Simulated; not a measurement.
## Electronic structure of C2H8S2Si (SMILES [SiH3]CSCS) in real space

Input file:

```
crystal:
  periodic: [false, false, false]
  atoms:
    - {symbol: Si, position_ang: [-1.587465, -0.820187, -0.775393]}
    - {symbol: C, position_ang: [0.236949, -1.238981, -0.591264]}
    - {symbol: S, position_ang: [1.264201, 0.255202, -0.659416]}
    - {symbol: C, position_ang: [1.046752, 0.854523, 1.027098]}
    - {symbol: S, position_ang: [1.771021, 2.488398, 1.218083]}
    - {symbol: H, position_ang: [-1.985865, 0.193980, 0.236274]}
    - {symbol: H, position_ang: [-1.820324, -0.268147, -2.133053]}
    - {symbol: H, position_ang: [-2.437416, -2.028973, -0.584052]}
    - {symbol: H, position_ang: [0.555094, -1.857023, -1.435272]}
    - {symbol: H, position_ang: [0.464222, -1.807923, 0.314140]}
    - {symbol: H, position_ang: [-0.009471, 0.865053, 1.297028]}
    - {symbol: H, position_ang: [1.583483, 0.212563, 1.729287]}
    - {symbol: H, position_ang: [0.939119, 3.116716, 0.371440]}
basis:
  gaussian: {orbitals: def2-TZVPP}
hamiltonian: {xc: pbe0, dispersion: d4}
output: {orbitals: {seedname: orbitals}}
```

Run with:

```sh
dft run in.yaml --threads 4 --pin off --events-out ev --progress --plain --max-ram 10444MiB
```

Geometry: PBE0-D4/def2-TZVP.

Computed with RKS PBE0-D4/def2-TZVPP.

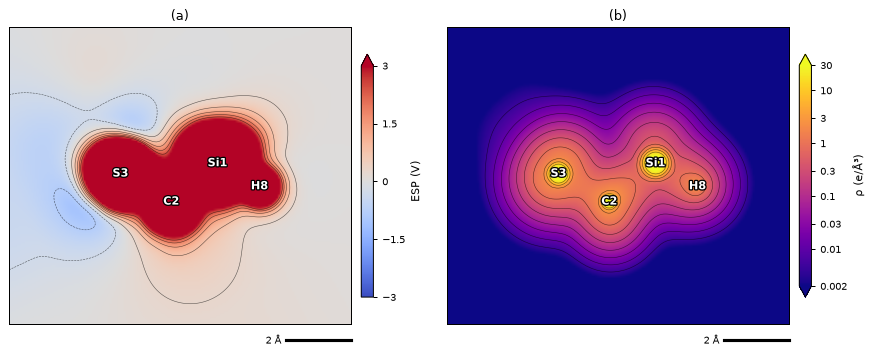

Figure 1. (a) molecular electrostatic potential; (b) electron density on the plane of atoms C2, Si1 and H8.

### Interpret the plot.

- The plane passes through Si, C, S and H nuclei.
- C–S (1.81 Å): ρ at the midpoint is about 1.2 e/Å³.
- C–Si (1.88 Å): ρ at the midpoint is about 0.96 e/Å³.
- Si–H (1.49 Å): ρ at the midpoint is about 0.8 e/Å³.
- In this plane, outside the dense part of the molecule, the potential is most negative (−1.1 V) near S3.

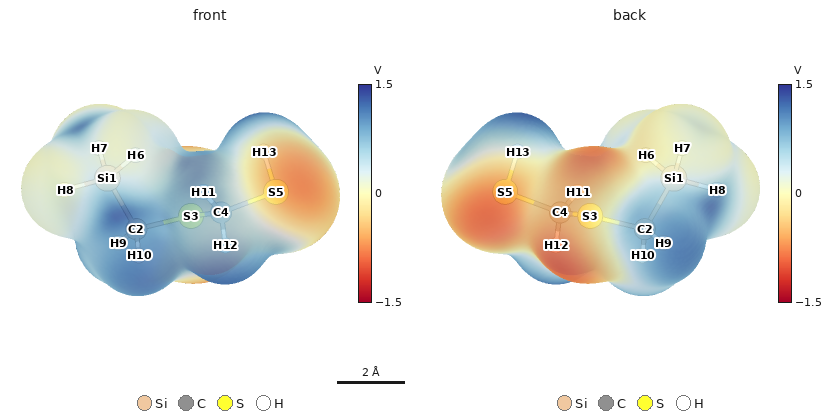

Figure 2. The molecular electrostatic potential painted on the density surface at 0.002 e/bohr³, seen from the front and from behind; the colour scale runs from red (negative) to blue (positive).

### Which sites attract a positive test charge, and which a negative one?

A positive charge is drawn to the negative regions and a negative charge to the positive ones. The most negative region (about −1.0 V) lies over S3 and S5, the most positive (about +1.2 V) over the H and Si atoms.

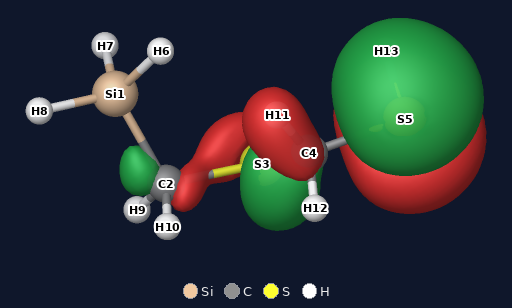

Figure 3. The HOMO−1 at ±0.08 Å⁻³ᐟ² (green and red are the two phases), seen at a tilt.

### Where does this orbital lie, and at what energy?

Its weight (Hirshfeld) is mainly on S5 (about 75 %) and S3 (about 10 %); largely a lone pair of S5. Its energy is −7.14 eV.

A run of the PBE0-D4/def2-TZVPP single point behind this (13 atoms in its input) took 3.9 s (wall time) on 4 threads of AMD EPYC 7R13. The host was shared, and the program was a development build.
